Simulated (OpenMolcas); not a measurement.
# quartet BH3O− at 6 levels

Wanted: a comparison of 6 runs (UHF/STO-3G, U-r2SCAN/STO-3G, UM06-2X/STO-3G, UPBE/STO-3G, USVWN5/STO-3G, ROMP2/STO-3G) of quartet BH3O−. 

The results are computed with OpenMolcas 26.06.

## Step 1: The system as given

BH3O−: 5 atoms, total charge -1, spin state quartet. As SMILES of the parent species, `[BH2-]O`. The shape is that of a GFN2-xTB optimisation. That shape belongs to the parent species and isn't relaxed for this state.

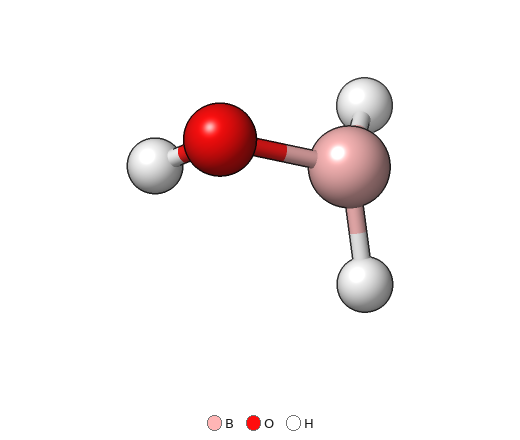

Viewed from a chosen angle; boron pink, oxygen red, hydrogen white.

## Step 2: The energy at UHF/STO-3G (run 1)

mol.input

```
* BH3O Hartree-Fock

&GATEWAY
  BasLib=$CurrDir
  Coord
  5
  bohr
  B     -1.05550653    -0.44257386     0.34075541
  O      0.48210693     1.99303745     0.52953905
  H      0.06364598    -2.28152304     1.38902429
  H     -1.55592490    -1.00180051    -1.93254732
  H      2.06567852     1.73285996    -0.32679034
  Basis=STO-3G
  Group=NoSym

&SEWARD

&SCF
  UHF
  Charge=-1
  Spin=4
  Thresholds=1e-10 1e-07 1e-07 1e-05
  PrOrbitals=1 1
```

The basis set STO-3G is read from a file made from the Basis Set Exchange's data (not shown).

Started as:

```bash
$ export MOLCAS_MEM=1860
$ pymolcas mol.input > mol.log
```

The log of the run:

```text
--- Start Module: gateway ---
[...]
--- Stop Module: gateway /rc=_RC_ALL_IS_WELL_ ---
--- Start Module: seward ---
[...]
      Basis functions           13
--- Stop Module: seward /rc=_RC_ALL_IS_WELL_ ---
--- Start Module: scf ---
[...]
       Convergence after  22 Iterations
[...]
::    Total SCF energy                                -99.3781281597
[...]
      Total spin, S                                     1.5008618551
[...]
      Total electronic charge=   17.000000
      Total            charge=   -1.000000
[...]
      Dipole Moment (debye):
      Origin of the operator (angstrom)=   -0.0587    0.4484    0.1999
                   X= -3.4690E-02               Y=  2.6035E+00               Z=  1.0098E+00           Total=  2.7927E+00
      Center of Charge (angstrom)
[...]
--- Stop Module: scf /rc=_RC_ALL_IS_WELL_ ---
[...]
```

It took 1.9 s on 1 thread of Arm Neoverse V1, shared host; peak memory 0.37 GiB.

## Step 3: A single-point energy at U-r2SCAN/STO-3G (run 2)

mol.inp

```
&GATEWAY
  BasLib
  $CurrDir
  Coord
  5
  bohr
  B     -1.05550653    -0.44257386     0.34075541
  O      0.48210693     1.99303745     0.52953905
  H      0.06364598    -2.28152304     1.38902429
  H     -1.55592490    -1.00180051    -1.93254732
  H      2.06567852     1.73285996    -0.32679034
  Basis
  STO-3G
  Group
  NoSym

&SEWARD
  GridInput
  Grid=UltraFine
  End of Grid

&SCF
  UHF
  Charge
  -1
  Spin
  4
  KSDFT
  2
  1.0 MGGA_X_R2SCAN
  1.0 MGGA_C_R2SCAN
  Thresholds
  1e-10 1e-07 1e-07 1e-05
  PrOrbitals
  1 1
```

The basis set STO-3G is read from a file made from the Basis Set Exchange's data (not shown).

Started as:

```bash
$ export MOLCAS_MEM=1860
$ pymolcas mol.inp > mol.log
```

The log of the run:

```text
--- Start Module: gateway ---
[...]
--- Stop Module: gateway /rc=_RC_ALL_IS_WELL_ ---
--- Start Module: seward ---
[...]
      Basis functions           13
--- Stop Module: seward /rc=_RC_ALL_IS_WELL_ ---
--- Start Module: scf ---
[...]
       Convergence after  17 Iterations
[...]
::    Total KS-DFT energy                             -99.8941678468
[...]
      Total spin, S                                     1.5004265937
[...]
      Total electronic charge=   17.000000
      Total            charge=   -1.000000
[...]
      Dipole Moment (debye):
      Origin of the operator (angstrom)=   -0.0587    0.4484    0.1999
                   X=  5.6317E-01               Y=  2.6977E+00               Z=  7.5774E-01           Total=  2.8581E+00
      Center of Charge (angstrom)
[...]
--- Stop Module: scf /rc=_RC_ALL_IS_WELL_ ---
[...]
```

Run time: 9.3 s. Hardware: 1 thread of Arm Neoverse V1, shared host; peak memory 0.37 GiB.

## Step 4: The energy at UM06-2X/STO-3G (run 3)

mol.inp

```
* BH3O Kohn-Sham DFT

&GATEWAY
 BasLib = $CurrDir
 Coord
 5
 bohr
 B     -1.05550653    -0.44257386     0.34075541
 O      0.48210693     1.99303745     0.52953905
 H      0.06364598    -2.28152304     1.38902429
 H     -1.55592490    -1.00180051    -1.93254732
 H      2.06567852     1.73285996    -0.32679034
 Basis = STO-3G
 Group = NoSym

&SEWARD
 GridInput
 Grid=UltraFine
 End of Grid

&SCF
 UHF
 Charge = -1
 Spin = 4
 KSDFT = M062X
 Thresholds = 1e-10 1e-07 1e-07 1e-05
 PrOrbitals = 1 1
```

The basis set STO-3G is read from a file made from the Basis Set Exchange's data (not shown).

Started as:

```bash
$ export MOLCAS_MEM=1860
$ pymolcas mol.inp > mol.log
```

The log of the run:

```text
--- Start Module: gateway ---
[...]
--- Stop Module: gateway /rc=_RC_ALL_IS_WELL_ ---
--- Start Module: seward ---
[...]
      Basis functions           13
--- Stop Module: seward /rc=_RC_ALL_IS_WELL_ ---
--- Start Module: scf ---
[...]
       Convergence after  19 Iterations
[...]
::    Total KS-DFT energy                             -99.9121734289
[...]
      Total spin, S                                     1.5003652468
[...]
      Total electronic charge=   17.000000
      Total            charge=   -1.000000
[...]
      Dipole Moment (debye):
      Origin of the operator (angstrom)=   -0.0587    0.4484    0.1999
                   X=  5.6564E-01               Y=  2.8835E+00               Z=  8.2774E-01           Total=  3.0528E+00
      Center of Charge (angstrom)
[...]
--- Stop Module: scf /rc=_RC_ALL_IS_WELL_ ---
[...]
```

Wall time 10 s (1 thread of Arm Neoverse V1, shared host); peak memory 0.37 GiB.

Runs 4 to 5 aren't shown in full; the table further down has their settings and results.

## Step 5: A single-point energy at ROMP2/STO-3G (run 6)

mol.inp

```
* BH3O ROMP2
>>> EXPORT MOLCAS_PRINT=2
&GATEWAY
BasLib
$CurrDir
Coord
5
bohr
B     -1.05550653    -0.44257386     0.34075541
O      0.48210693     1.99303745     0.52953905
H      0.06364598    -2.28152304     1.38902429
H     -1.55592490    -1.00180051    -1.93254732
H      2.06567852     1.73285996    -0.32679034
Basis
STO-3G
Group
NoSym
&SEWARD
&SCF
UHF
Charge
-1
Spin
4
Thresholds
1e-10 1e-07 1e-07 1e-05
PrOrbitals
1 1
&RASSCF
FileOrb
$Project.UnaOrb
Spin
4
Nactel
3 0 0
Inactive
7
Ras2
3
OutOrbitals
Canonical
OrbListing
Nothing
&CASPT2
IPEA
0.0
Frozen
2
```

The basis set STO-3G is read from a file made from the Basis Set Exchange's data (not shown).

Started as:

```bash
$ export MOLCAS_MEM=1860
$ pymolcas mol.inp > mol.log
```

The log of the run:

```text
--- Start Module: gateway ---
[...]
--- Stop Module: gateway /rc=_RC_ALL_IS_WELL_ ---
[...]
      Basis functions           13
[...]
       Convergence after  22 Iterations
[...]
::    Total SCF energy                                -99.3781281597
[...]
      Total spin, S                                     1.5008618551
[...]
--- Start Module: rasscf ---
[...]
      Number of active orbitals                  3
[...]
      Spin quantum number                      1.5
[...]
      Active orbitals                            3
[...]
      Number of CSFs                             1
[...]
      Number of root(s) required                 1
[...]
      Convergence after  9 iterations
[...]
      printout of CI-coefficients larger than  0.05 for root  1
      energy=     -99.377047
      conf/sym  111     Coeff  Weight
             1  uuu   1.00000 1.00000
      Natural orbitals and occupation numbers for root  1
      sym 1:   1.000000   1.000000   1.000000
      ************************************************************************************************************************
      *                                                    Final results                                                     *
[...]
::    RASSCF root number  1 Total energy:    -99.37704727
[...]
      Total electronic charge=   17.000000
      Total            charge=   -1.000000
[...]
      Dipole Moment (debye):
      Origin of the operator (angstrom)=   -0.0587    0.4484    0.1999
                   X= -5.7219E-02               Y=  2.5740E+00               Z=  1.0092E+00           Total=  2.7654E+00
      Center of Charge (angstrom)
[...]
--- Stop Module: rasscf /rc=_RC_ALL_IS_WELL_ ---
[...]
      E2 (Variational):          -0.0499746012
      Total energy:             -99.4270218677
[...]
      Reference weight:           0.97625
[...]
::    CASPT2 Root  1     Total energy:    -99.42702187
[...]
```

It took 2.6 s on 1 thread of Arm Neoverse V1, shared host; peak memory 0.37 GiB.

## Step 6: The series

```csv
run,level,integration grid,frozen core orbitals,energy (Eh),HOMO energy (eV),⟨S²⟩,wall time
1,UHF/STO-3G,–,–,-99.378128,10.61,3.753,1.9 s
2,U-r2SCAN/STO-3G,UltraFine,–,-99.894168,16.02,3.752,9.3 s
3,UM06-2X/STO-3G,UltraFine,–,-99.912173,13.48,3.751,10 s
4,UPBE/STO-3G,UltraFine,–,-99.803426,16.56,3.751,6.9 s
5,USVWN5/STO-3G,UltraFine,–,-99.045640,16.92,3.751,6.3 s
6,ROMP2/STO-3G,–,2,-99.427022,–,–,2.6 s
```

## Step 7: What came out

| quantity | value |
| --- | --- |
| run 6: total energy | -99.42702 Eh |

In words: Totals of different functionals can't be ranked against each other. In runs 1, 2, 3, 4, 5 the HOMO lies above zero, so the outermost electron may be held by the basis alone. In runs 1, 2, 3, 4, 5, 6 the basis is minimal, so the values are rough. All runs together took 37 s, the longest 10 s.
